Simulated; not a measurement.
```sh
dft run in.yaml --threads 2 --pin off --events-out ev --progress --plain --max-ram 22528MiB --backend cpu
```

```yaml
crystal:
  periodic: [false, false, false]
  atoms:
    - {symbol: Si, position_ang: [0.093802, -0.190961, -1.934365]}
    - {symbol: F, position_ang: [0.437219, 0.632032, -0.606072]}
    - {symbol: H, position_ang: [-1.377667, -0.341738, -2.021818]}
    - {symbol: H, position_ang: [0.748993, -1.516886, -1.843538]}
    - {symbol: H, position_ang: [0.609989, 0.566567, -3.098533]}
basis:
  gaussian: {orbitals: "def2-TZVPPD.json"}
hamiltonian: {xc: r2scan, dispersion: d4}
```

Work out the structure from the coordinates.

The molecule is FH₃Si. The point group is C3v. Coordination: 1 Si tetrahedral.

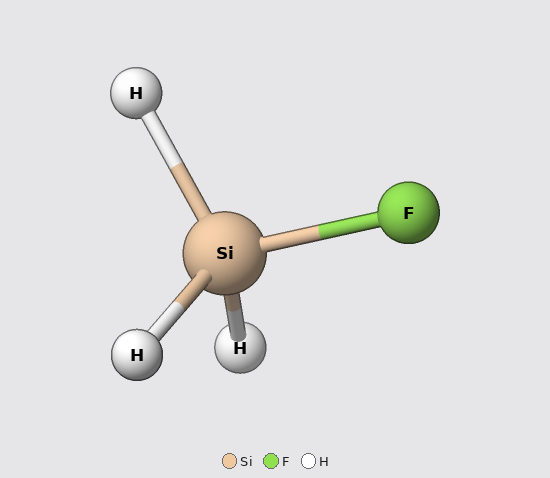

Run time: the r2SCAN-D4/def2-TZVPPD run behind this (5 atoms in its input) took 2.1 s of wall time on 2 threads of AMD EPYC 7R13. The host was shared, and the program was a development build.
